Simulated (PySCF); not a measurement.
# C₅H₆F₃N (SMILES FC(F)(F)C1=NCCC1): what the fields show

Input file:

```
{"job": {"kind": "nmr", "xc": "PBE0", "basis": "pcSseg-1", "pop": false}, "charge": 0, "multiplicity": 1}
F      2.623100     1.081800     0.546300
C      2.130600     0.265600    -0.342300
F      2.539700     0.686900    -1.515500
F      2.668600    -0.983600    -0.070700
C      0.651000     0.162000    -0.222300
N     -0.138600     0.550400    -1.082300
C     -1.512700     0.315700    -0.670900
C     -1.408300    -0.582000     0.581400
C      0.098100    -0.471900     1.051900
H     -1.910400     1.299400    -0.488600
H     -2.054100    -0.083200    -1.518500
H     -2.068200    -0.341100     1.394900
H     -1.530800    -1.607800     0.243500
H      0.158000     0.259100     1.879400
H      0.613700    -1.380300     1.285100
```

Launched as:

```sh
OMP_NUM_THREADS=1 python probes_run.py task.json out
```

Geometry: GFN2-xTB, MD frame at 250 fs, 200 K.

Theory: PySCF 2.14.0, PBE0/pcSseg-1, SCF density, gas phase, non-relativistic.

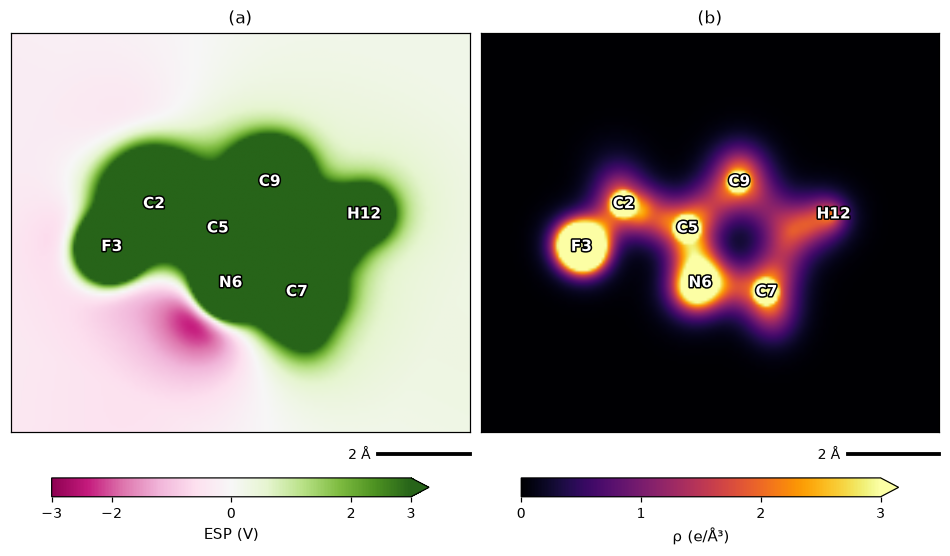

Figure 1. (a) electrostatic potential; (b) total electron density on the plane of atoms F3, C2 and C5.

> Interpret the plot.

The plane passes through C, F, N and H nuclei. C–N (1.23 Å): ρ at the midpoint is about 3 e/Å³. C–F (1.31 Å): the density is about 2.6 e/Å³ at the midpoint. C–C (1.49 Å): the density is about 1.9 e/Å³ at the midpoint. C–C (1.53 Å): ρ at the midpoint is about 1.6 e/Å³. In this plane, outside the dense part of the molecule, the potential is most negative (−2.4 V) near N6.

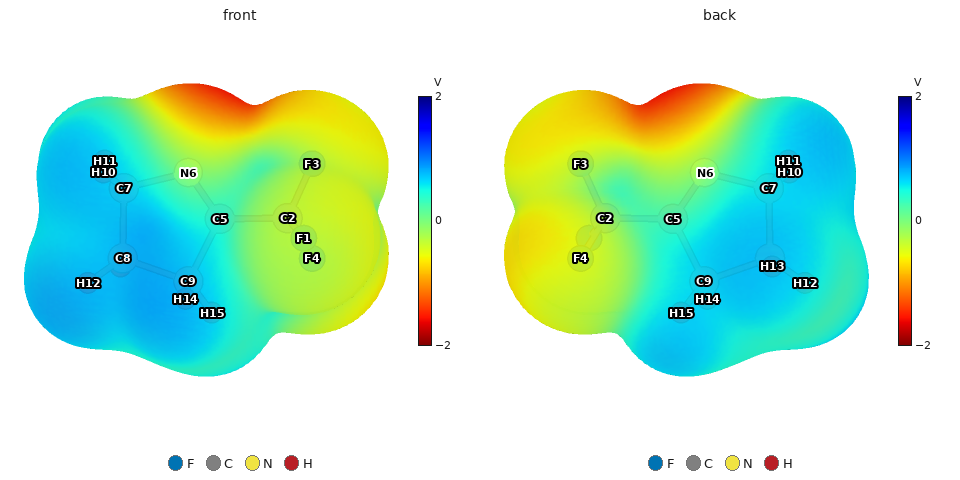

Figure 2. The molecular electrostatic potential painted on the density surface at 0.001 e/bohr³, seen from the front and from behind; red is negative and blue positive.

> Which sites attract a positive test charge, and which a negative one?

A positive charge is drawn to the negative regions and a negative charge to the positive ones. The most negative region (about −1.5 V) lies over N6, the most positive (about +0.8 V) over the C and H atoms. N6 is a likely acceptor of a hydrogen bond.

> What dipole moment does the calculation give?

Its dipole moment is 3.31 D.

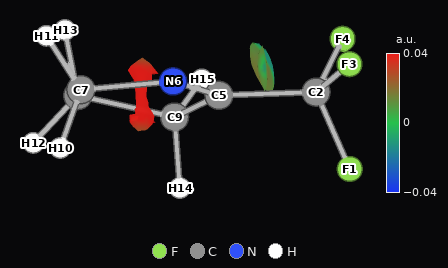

Figure 3. Non-covalent interaction (NCI) plot: the surface where the reduced density gradient is 0.6, for densities under 0.05 a.u., coloured by sign(λ₂)ρ; seen from one side.

> Identify the weak interactions.

- Between H15 and C9 on one side and F4 and C2 on the other: a weak contact, attractive (blue-green) on one side and crowded (olive to red) on the other
- Between F3 and C2 on one side and N6 and C5 on the other: a weak contact (green)
- Inside the ring or cage of C5, N6, C7, C8 and C9: steric crowding (red)

Cost: the PBE0/pcSseg-1 NMR shielding run behind this (15 atoms in its input) took 98 s (wall time) on one thread (processor not recorded).
